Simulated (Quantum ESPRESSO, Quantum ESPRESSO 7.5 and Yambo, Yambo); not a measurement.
## BaS (honeycomb monolayer): G0W0 with Yambo, start to end

How does a plane-wave GW calculation on BaS (honeycomb monolayer) run from the first input to the gap?

Method: PBE and many-body steps on it, plane waves, in Quantum ESPRESSO 7.5 and Yambo 5.3.0.

## 1. The structure

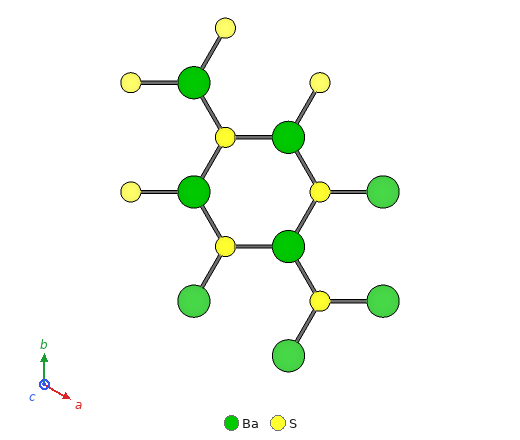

Start, viewed from above; barium green, sulfur yellow. 2×2×1 cells are drawn. Some periodic images of atoms are drawn too.

The cell holds 2 atoms: 1 Ba and 1 S. Its edges and angles: a = 5.127 Å, b = 5.127 Å, c = 14.000 Å, α = 90.0°, β = 90.0°, γ = 120.0°. Vacuum lies along c.

The structure was relaxed with PBE. The runs that relaxed it are not among those shown.

## 2. Ground state

This step: Quantum ESPRESSO 7.5; DFT, PBE with spin-orbit coupling, plane waves, norm-conserving pseudopotentials.

The ground-state density comes first.

Contents of pw.in:

```
&control
  calculation = 'scf'
  prefix = 'x'
  outdir = 'o'
  pseudo_dir = 'pseudo'
/
&system
  ibrav = 0
  nat = 2
  ntyp = 2
  ecutwfc = 40.0
  nbnd = 26
  force_symmorphic = .true.
  noncolin = .true.
  lspinorb = .true.
/
&electrons
  conv_thr = 1e-10
  electron_maxstep = 80
  mixing_beta = 0.5
/
ATOMIC_SPECIES
  Ba 137.33 Ba.upf
  S 32.06 S.upf
CELL_PARAMETERS angstrom
  5.1272411601 -0.0000000000 0.0000000000
  -2.5636205800 4.4403210960 0.0000000000
  0.0000000000 0.0000000000 14.0000000000
ATOMIC_POSITIONS crystal
  Ba 0.3333333333 0.6666666667 0.5000832951
  S 0.6666666667 0.3333333333 0.4999167049
K_POINTS automatic
  9 9 1 0 0 0
```

Command:

```console
$ OMP_NUM_THREADS=1 mpirun -n 4 pw.x -nk 4 -in pw.in > pw.out
```

What it wrote:

```text
Program PWSCF v.7.5 starts

     This program is part of the open-source Quantum ESPRESSO suite
     for quantum simulation of materials; please cite
         "P. Giannozzi et al., J. Phys.:Condens. Matter 21 395502 (2009);
         "P. Giannozzi et al., J. Phys.:Condens. Matter 29 465901 (2017);
         "P. Giannozzi et al., J. Chem. Phys. 152 154105 (2020);
     in publications or presentations arising from this work. More details at
     Message from routine setup:
     using ibrav=0 with symmetry is DISCOURAGED, use correct ibrav instead

     G-vector sticks info

     bravais-lattice index     =            0
     lattice parameter (alat)  =       9.6891  a.u.
     unit-cell volume          =    2150.9126 (a.u.)^3
     number of atoms/cell      =            2
     number of atomic types    =            2
     number of electrons       =        16.00
     number of Kohn-Sham states=           26
     kinetic-energy cutoff     =      40.0000  Ry
     charge density cutoff     =     160.0000  Ry
     scf convergence threshold =      1.0E-10
     mixing beta               =       0.5000
     number of iterations used =            8  plain     mixing
     Exchange-correlation= PBE
                           (   1   4   3   4   0   0   0)
     Non magnetic calculation with spin-orbit

     celldm(1)=   9.689082  celldm(2)=   0.000000  celldm(3)=   0.000000
     celldm(4)=   0.000000  celldm(5)=   0.000000  celldm(6)=   0.000000

     crystal axes: (cart. coord. in units of alat)
               a(1) = (   1.000000  -0.000000   0.000000 )
               a(2) = (  -0.500000   0.866025   0.000000 )
               a(3) = (   0.000000   0.000000   2.730513 )

     reciprocal axes: (cart. coord. in units 2 pi/alat)
               b(1) = (  1.000000  0.577350 -0.000000 )
               b(2) = (  0.000000  1.154701 -0.000000 )
               b(3) = ( -0.000000 -0.000000  0.366232 )
     Pseudo is Norm-conserving + core correction, Zval = 10.0
     Generated using ONCVPSP code by D. R. Hamann
     Using radial grid of 1958 points, 10 beta functions with:
     Pseudo is Norm-conserving + core correction, Zval =  6.0
     Generated using ONCVPSP code by D. R. Hamann
     Using radial grid of 1146 points, 10 beta functions with:
     Ba               10.00   137.33000     Ba( 1.00)
     S                 6.00    32.06000     S ( 1.00)

      6 Sym. Ops. (no inversion) found

   Cartesian axes

     site n.     atom                  positions (alat units)
         1        Ba     tau(   1) = (  -0.0000000   0.5773503   1.3654841  )
         2        S      tau(   2) = (   0.5000000   0.2886751   1.3650292  )

     number of k points=    12
                       cart. coord. in units 2pi/alat
        k(    1) = (   0.0000000   0.0000000   0.0000000), wk =   0.0123457
        k(    2) = (   0.0000000   0.1283001   0.0000000), wk =   0.0740741
        k(    3) = (   0.0000000   0.2566001   0.0000000), wk =   0.0740741
        k(    4) = (   0.0000000   0.3849002   0.0000000), wk =   0.0740741
        k(    5) = (   0.0000000   0.5132002   0.0000000), wk =   0.0740741
        k(    6) = (   0.1111111   0.1924501   0.0000000), wk =   0.0740741
        k(    7) = (   0.1111111   0.3207501   0.0000000), wk =   0.1481481
        k(    8) = (   0.1111111   0.4490502   0.0000000), wk =   0.1481481
        k(    9) = (   0.1111111   0.5773503   0.0000000), wk =   0.0740741
        k(   10) = (   0.2222222   0.3849002   0.0000000), wk =   0.0740741
        k(   11) = (   0.2222222   0.5132002   0.0000000), wk =   0.1481481
        k(   12) = (   0.3333333   0.5773503   0.0000000), wk =   0.0246914

     Dense  grid:    73553 G-vectors     FFT dimensions: (  40,  40, 108)

     Initial potential from superposition of free atoms

     starting charge      15.9834, renormalised to      16.0000
     Starting wfcs are   18 randomized atomic wfcs +    8 random wfcs

     per-process dynamical memory:   104.3 Mb

     Self-consistent Calculation

     iteration #  1     ecut=    40.00 Ry     beta= 0.50

     total energy              =     -78.40575722 Ry
     estimated scf accuracy    <       0.38877114 Ry

     iteration #  2     ecut=    40.00 Ry     beta= 0.50

     total energy              =     -78.49851523 Ry
     estimated scf accuracy    <       0.05295304 Ry

     iteration #  3     ecut=    40.00 Ry     beta= 0.50

     total energy              =     -78.50559492 Ry
     estimated scf accuracy    <       0.00597169 Ry

     iteration #  4     ecut=    40.00 Ry     beta= 0.50

     total energy              =     -78.50605787 Ry
     estimated scf accuracy    <       0.00017143 Ry

     iteration #  5     ecut=    40.00 Ry     beta= 0.50

     total energy              =     -78.50610637 Ry
     estimated scf accuracy    <       0.00001522 Ry

     iteration #  6     ecut=    40.00 Ry     beta= 0.50

     total energy              =     -78.50610834 Ry
     estimated scf accuracy    <       0.00000119 Ry

     iteration #  7     ecut=    40.00 Ry     beta= 0.50

     total energy              =     -78.50610881 Ry
     estimated scf accuracy    <       0.00000046 Ry

     iteration #  8     ecut=    40.00 Ry     beta= 0.50

     total energy              =     -78.50610888 Ry
     estimated scf accuracy    <       0.00000001 Ry

     iteration #  9     ecut=    40.00 Ry     beta= 0.50

     total energy              =     -78.50610889 Ry
     estimated scf accuracy    <       0.00000001 Ry

     iteration # 10     ecut=    40.00 Ry     beta= 0.50

     total energy              =     -78.50610889 Ry
     estimated scf accuracy    <          2.8E-10 Ry

     iteration # 11     ecut=    40.00 Ry     beta= 0.50

     End of self-consistent calculation

          k = 0.0000 0.0000 0.0000 (  9161 PWs)   bands (ev):

   -28.7644 -28.7644 -15.4202 -15.4202 -13.4823 -13.4823 -13.3042 -13.3042
   -12.0016 -12.0016  -2.9361  -2.9361  -2.8752  -2.8752  -2.2739  -2.2739
     0.3793   0.3793   1.8256   1.8256   2.1931   2.1931   2.4753   2.4753
     2.7467   2.7478

          k = 0.0000 0.1283 0.0000 (  9193 PWs)   bands (ev):

   -28.7634 -28.7634 -15.4324 -15.4322 -13.5140 -13.5134 -13.3631 -13.3629
   -11.8803 -11.8800  -2.9401  -2.9401  -2.8226  -2.8226  -2.2996  -2.2995
     0.4909   0.4910   1.8893   1.8894   2.3523   2.3524   2.5881   2.5889
     2.7142   2.7143

          k = 0.0000 0.2566 0.0000 (  9213 PWs)   bands (ev):

   -28.7611 -28.7611 -15.4639 -15.4637 -13.6366 -13.6358 -13.4194 -13.4191
   -11.6216 -11.6212  -2.9683  -2.9683  -2.6254  -2.6253  -2.3618  -2.3618
     0.7774   0.7776   2.0433   2.0434   2.5483   2.5485   2.6711   2.6711
     2.8170   2.8176

          k = 0.0000 0.3849 0.0000 (  9207 PWs)   bands (ev):

     [... further k-points ...]

     highest occupied, lowest unoccupied level (ev):    -1.9376    0.3793

!    total energy              =     -78.50610889 Ry
     estimated scf accuracy    <          2.0E-11 Ry

     The total energy is the sum of the following terms:
     one-electron contribution =    -138.72003657 Ry
     hartree contribution      =      70.97551731 Ry
     xc contribution           =     -19.75647924 Ry
     ewald contribution        =       8.99488961 Ry

     convergence has been achieved in  11 iterations

     XML data file, charge density, pseudopotentials, collected wavefunctions

=------------------------------------------------------------------------------=
   JOB DONE.
=------------------------------------------------------------------------------=
```

Wall time 35 s (4 MPI ranks of Arm Neoverse V1, shared host); peak memory 0.78 GiB; 2.3 min of CPU time.

This step gave:

* total energy: -1068.1300 eV
* gap: 2.317 eV
* k of the valence top: 0.3333, 0.3333, 0
* k of the conduction bottom: 0, 0, 0
* least direct gap: 2.653 eV

The gap is indirect, with the least direct gap 0.34 eV higher.

## 3. Bands along the symmetry lines

Levels along a band path, at the cheap level, show where the edges lie and whether the meshes to come will hold them.

Contents of pw.in:

```
&control
  calculation = 'bands'
  prefix = 'x'
  outdir = 'o'
  pseudo_dir = 'pseudo'
/
&system
  ibrav = 0
  nat = 2
  ntyp = 2
  ecutwfc = 40.0
  nbnd = 28
  force_symmorphic = .true.
  noncolin = .true.
  lspinorb = .true.
/
&electrons
  conv_thr = 1e-9
  electron_maxstep = 80
  diago_full_acc = .true.
  diago_thr_init = 5e-6
/
ATOMIC_SPECIES
  Ba 137.33 Ba.upf
  S 32.06 S.upf
CELL_PARAMETERS angstrom
  5.1272411601 -0.0000000000 0.0000000000
  -2.5636205800 4.4403210960 0.0000000000
  0.0000000000 0.0000000000 14.0000000000
ATOMIC_POSITIONS crystal
  Ba 0.3333333333 0.6666666667 0.5000832951
  S 0.6666666667 0.3333333333 0.4999167049
K_POINTS crystal
  25
  0.00000000 0.00000000 0.00000000 1
  0.06250000 0.00000000 0.00000000 1
  0.12500000 0.00000000 0.00000000 1
  0.18750000 0.00000000 0.00000000 1
  0.25000000 0.00000000 0.00000000 1
  0.31250000 0.00000000 0.00000000 1
  0.37500000 0.00000000 0.00000000 1
  0.43750000 0.00000000 0.00000000 1
  0.50000000 0.00000000 0.00000000 1
  0.47916667 0.04166667 0.00000000 1
  0.45833333 0.08333333 0.00000000 1
  0.43750000 0.12500000 0.00000000 1
  0.41666666 0.16666666 0.00000000 1
  0.39583333 0.20833333 0.00000000 1
  0.37500000 0.25000000 0.00000000 1
  0.35416666 0.29166666 0.00000000 1
  0.33333333 0.33333333 0.00000000 1
  0.29166666 0.29166666 0.00000000 1
  0.25000000 0.25000000 0.00000000 1
  0.20833333 0.20833333 0.00000000 1
  0.16666666 0.16666666 0.00000000 1
  0.12500000 0.12500000 0.00000000 1
  0.08333333 0.08333333 0.00000000 1
  0.04166667 0.04166667 0.00000000 1
  0.00000000 0.00000000 0.00000000 1
```

What it wrote:

```text
[banner, memory and clock lines left out]
Program PWSCF v.7.5 starts

     Atomic positions and unit cell read from directory:
     o/x.save/

     Message from routine setup:
     using ibrav=0 with symmetry is DISCOURAGED, use correct ibrav instead

     G-vector sticks info

     bravais-lattice index     =            0
     lattice parameter (alat)  =       9.6891  a.u.
     unit-cell volume          =    2150.9126 (a.u.)^3
     number of atoms/cell      =            2
     number of atomic types    =            2
     number of electrons       =        16.00
     number of Kohn-Sham states=           28
     kinetic-energy cutoff     =      40.0000  Ry
     charge density cutoff     =     160.0000  Ry
     Exchange-correlation= PBE
                           (   1   4   3   4   0   0   0)
     Non magnetic calculation with spin-orbit

     celldm(1)=   9.689082  celldm(2)=   0.000000  celldm(3)=   0.000000
     celldm(4)=   0.000000  celldm(5)=   0.000000  celldm(6)=   0.000000

     crystal axes: (cart. coord. in units of alat)
               a(1) = (   1.000000  -0.000000   0.000000 )
               a(2) = (  -0.500000   0.866025   0.000000 )
               a(3) = (   0.000000   0.000000   2.730513 )

     reciprocal axes: (cart. coord. in units 2 pi/alat)
               b(1) = (  1.000000  0.577350 -0.000000 )
               b(2) = (  0.000000  1.154701 -0.000000 )
               b(3) = ( -0.000000 -0.000000  0.366232 )
     Pseudo is Norm-conserving + core correction, Zval = 10.0
     Generated using ONCVPSP code by D. R. Hamann
     Using radial grid of 1958 points, 10 beta functions with:
     Pseudo is Norm-conserving + core correction, Zval =  6.0
     Generated using ONCVPSP code by D. R. Hamann
     Using radial grid of 1146 points, 10 beta functions with:
     Ba               10.00   137.33000     Ba( 1.00)
     S                 6.00    32.06000     S ( 1.00)

      6 Sym. Ops. (no inversion) found

   Cartesian axes

     site n.     atom                  positions (alat units)
         1        Ba     tau(   1) = (  -0.0000000   0.5773503   1.3654841  )
         2        S      tau(   2) = (   0.5000000   0.2886751   1.3650292  )

     number of k points=    25
                       cart. coord. in units 2pi/alat
        k(    1) = (   0.0000000   0.0000000   0.0000000), wk =   0.0400000
        k(    2) = (   0.0625000   0.0360844   0.0000000), wk =   0.0400000
        k(    3) = (   0.1250000   0.0721688   0.0000000), wk =   0.0400000
[...]
[... 13 further rows ...]
        k(   24) = (   0.0416667   0.0721688   0.0000000), wk =   0.0400000
        k(   25) = (   0.0000000   0.0000000   0.0000000), wk =   0.0400000

     Dense  grid:    73553 G-vectors     FFT dimensions: (  40,  40, 108)

     The potential is recalculated from file :
     o/x.save/charge-density

     Starting wfcs are   18 randomized atomic wfcs +   10 random wfcs

     Band Structure Calculation

     End of band structure calculation

          k = 0.0000 0.0000 0.0000 (  9161 PWs)   bands (ev):

   -28.7644 -28.7644 -15.4202 -15.4202 -13.4823 -13.4823 -13.3042 -13.3042
   -12.0017 -12.0017  -2.9362  -2.9362  -2.8753  -2.8753  -2.2739  -2.2739
     0.3793   0.3793   1.8256   1.8256   2.1931   2.1931   2.4753   2.4753
     2.7466   2.7467   2.7946   2.7946

          k = 0.0625 0.0361 0.0000 (  9175 PWs)   bands (ev):

[...]
2.7382   2.7384   2.7902   2.7904

          k = 0.1250 0.0722 0.0000 (  9201 PWs)   bands (ev):

[...]
2.7111   2.7112   2.7983   2.7992

[...]
k = 0.0417 0.0722 0.0000 (  9173 PWs)   bands (ev):

[...]
2.7290   2.7393   2.7848   2.7961

          k = 0.0000 0.0000 0.0000 (  9161 PWs)   bands (ev):

[...]
-12.0017 -12.0017  -2.9362  -2.9362  -2.8753  -2.8753  -2.2739  -2.2739
     0.3793   0.3793   1.8256   1.8256   2.1931   2.1931   2.4753   2.4753
     2.7466   2.7466   2.7946   2.7946

     XML data file, pseudopotentials, collected wavefunctions
```

The job ended after 32 s (4 MPI ranks; peak memory 0.52 GiB).

This step gave:

| Quantity | Value |
| --- | --- |
| gap | 2.317 eV |
| k of the valence top | 0.3333, 0.3333, 0 |
| k of the conduction bottom | 0, 0, 0 |
| least direct gap | 2.653 eV |

The gap is 2.317 eV, as in the run before at this level.

Electronic bands along the path, in eV, zero at the top of the highest filled band; v1 is the highest filled band, c1 the lowest empty one:

```
point     v4     v3     v2     v1    c1    c2    c3    c4
    Γ  -0.94  -0.94  -0.34  -0.34  2.32  2.32  3.76  3.76
    M  -0.54  -0.54  -0.22  -0.22  3.49  3.49  3.88  3.88
    K  -0.55  -0.55  -0.13   0.00  3.18  3.24  3.36  3.40
    Γ  -0.94  -0.94  -0.34  -0.34  2.32  2.32  3.76  3.76
```

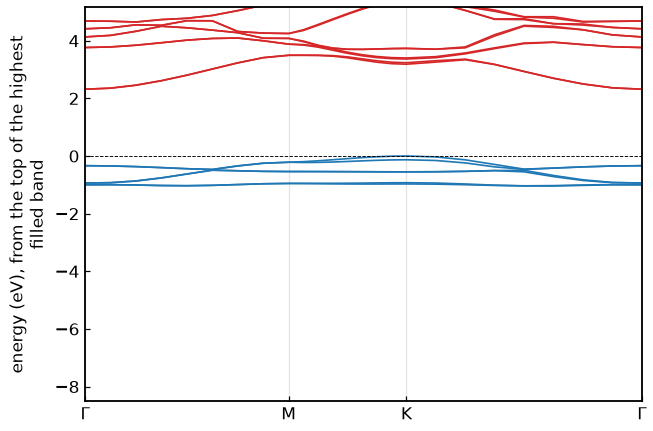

Electronic bands along the path; lines of filled and empty bands in two colours.

## 4. Empty states on the mesh, 6×6×1 mesh, 360 bands

The sums over transitions need many empty states on a uniform mesh; this step solves for them.

Contents of pw.in:

```
&control
  calculation = 'nscf'
  prefix = 'x'
  outdir = 'o'
  pseudo_dir = 'pseudo'
/
&system
  ibrav = 0
  nat = 2
  ntyp = 2
  ecutwfc = 40.0
  nbnd = 360
  force_symmorphic = .true.
  noncolin = .true.
  lspinorb = .true.
/
&electrons
  conv_thr = 1e-9
  electron_maxstep = 80
  diago_full_acc = .true.
  diago_thr_init = 5e-6
/
ATOMIC_SPECIES
  Ba 137.33 Ba.upf
  S 32.06 S.upf
CELL_PARAMETERS angstrom
  5.1272411601 -0.0000000000 0.0000000000
  -2.5636205800 4.4403210960 0.0000000000
  0.0000000000 0.0000000000 14.0000000000
ATOMIC_POSITIONS crystal
  Ba 0.3333333333 0.6666666667 0.5000832951
  S 0.6666666667 0.3333333333 0.4999167049
K_POINTS automatic
  6 6 1 0 0 0
```

What it wrote:

```text
[banner, memory and clock lines left out]
Program PWSCF v.7.5 starts

     Atomic positions and unit cell read from directory:
     o/x.save/

     Message from routine setup:
     using ibrav=0 with symmetry is DISCOURAGED, use correct ibrav instead

     G-vector sticks info

     bravais-lattice index     =            0
     lattice parameter (alat)  =       9.6891  a.u.
     unit-cell volume          =    2150.9126 (a.u.)^3
     number of atoms/cell      =            2
     number of atomic types    =            2
     number of electrons       =        16.00
     number of Kohn-Sham states=          360
     kinetic-energy cutoff     =      40.0000  Ry
     charge density cutoff     =     160.0000  Ry
     Exchange-correlation= PBE
                           (   1   4   3   4   0   0   0)
     Non magnetic calculation with spin-orbit

     celldm(1)=   9.689082  celldm(2)=   0.000000  celldm(3)=   0.000000
     celldm(4)=   0.000000  celldm(5)=   0.000000  celldm(6)=   0.000000

     crystal axes: (cart. coord. in units of alat)
               a(1) = (   1.000000  -0.000000   0.000000 )
               a(2) = (  -0.500000   0.866025   0.000000 )
               a(3) = (   0.000000   0.000000   2.730513 )

     reciprocal axes: (cart. coord. in units 2 pi/alat)
               b(1) = (  1.000000  0.577350 -0.000000 )
               b(2) = (  0.000000  1.154701 -0.000000 )
               b(3) = ( -0.000000 -0.000000  0.366232 )
     Pseudo is Norm-conserving + core correction, Zval = 10.0
     Generated using ONCVPSP code by D. R. Hamann
     Using radial grid of 1958 points, 10 beta functions with:
     Pseudo is Norm-conserving + core correction, Zval =  6.0
     Generated using ONCVPSP code by D. R. Hamann
     Using radial grid of 1146 points, 10 beta functions with:
     Ba               10.00   137.33000     Ba( 1.00)
     S                 6.00    32.06000     S ( 1.00)

      6 Sym. Ops. (no inversion) found

   Cartesian axes

     site n.     atom                  positions (alat units)
         1        Ba     tau(   1) = (  -0.0000000   0.5773503   1.3654841  )
         2        S      tau(   2) = (   0.5000000   0.2886751   1.3650292  )

     number of k points=     7
                       cart. coord. in units 2pi/alat
        k(    1) = (   0.0000000   0.0000000   0.0000000), wk =   0.0277778
        k(    2) = (   0.0000000   0.1924501   0.0000000), wk =   0.1666667
        k(    3) = (   0.0000000   0.3849002   0.0000000), wk =   0.1666667
        k(    4) = (   0.0000000  -0.5773503   0.0000000), wk =   0.0833333
        k(    5) = (   0.1666667   0.2886751   0.0000000), wk =   0.1666667
        k(    6) = (   0.1666667   0.4811252   0.0000000), wk =   0.3333333
        k(    7) = (   0.3333333   0.5773503   0.0000000), wk =   0.0555556

     Dense  grid:    73553 G-vectors     FFT dimensions: (  40,  40, 108)

     The potential is recalculated from file :
     o/x.save/charge-density

     Starting wfcs are   18 randomized atomic wfcs +  342 random wfcs

     Band Structure Calculation

     End of band structure calculation

          k = 0.0000 0.0000 0.0000 (  9161 PWs)   bands (ev):

   -28.7644 -28.7644 -15.4202 -15.4202 -13.4823 -13.4823 -13.3042 -13.3042
   -12.0017 -12.0017  -2.9362  -2.9362  -2.8753  -2.8753  -2.2739  -2.2739
     0.3793   0.3793   1.8256   1.8256   2.1931   2.1931   2.4753   2.4753
[...]
[... 33 further rows ...]
[...]
k = 0.0000 0.1925 0.0000 (  9199 PWs)   bands (ev):

[...]
[... 33 further rows ...]
[...]
k = 0.0000 0.3849 0.0000 (  9207 PWs)   bands (ev):

[...]
[... 33 further rows ...]
    36.5644  36.5645  36.5800  36.5801  36.9371  36.9373  36.9935  36.9937
    37.0240  37.0240  37.0588  37.0589  37.3523  37.3523  37.4460  37.4460

          k = 0.0000-0.5774 0.0000 (  9186 PWs)   bands (ev):

     [... further k-points ...]

     highest occupied, lowest unoccupied level (ev):    -1.9376    0.3793

     XML data file, pseudopotentials, collected wavefunctions
```

It took 4.4 min on 4 MPI ranks; peak memory 2.4 GiB.

This step gave:

```yaml
gap: 2.317 eV
k_of_the_valence_top: 0.3333, 0.3333, 0
k_of_the_conduction_bottom: 0, 0, 0
least_direct_gap: 2.653 eV
k_points_computed: 7
lowest_point_of_the_top_converged_band_above_the_valence_top: 37.99 eV
```

On this mesh the gap is 2.317 eV.

(Continued in part 2 of 2.)

[Paths, hosts, dates, memory and timing lines, banners, echoed tables and standing remarks are left out of the program output.]

[Logs are printed without paths, hosts, clocks, repeated set-up lines and the standing remarks that a program may print on its own settings, such as how far it seeks lower states.]

[Runs of the session that timed out or met a known fault of the program may be left out.]

[Hosts, paths, dates, database ids (printed as entryN), source tags and the programs' standing remarks are cut or masked in the printed files.]
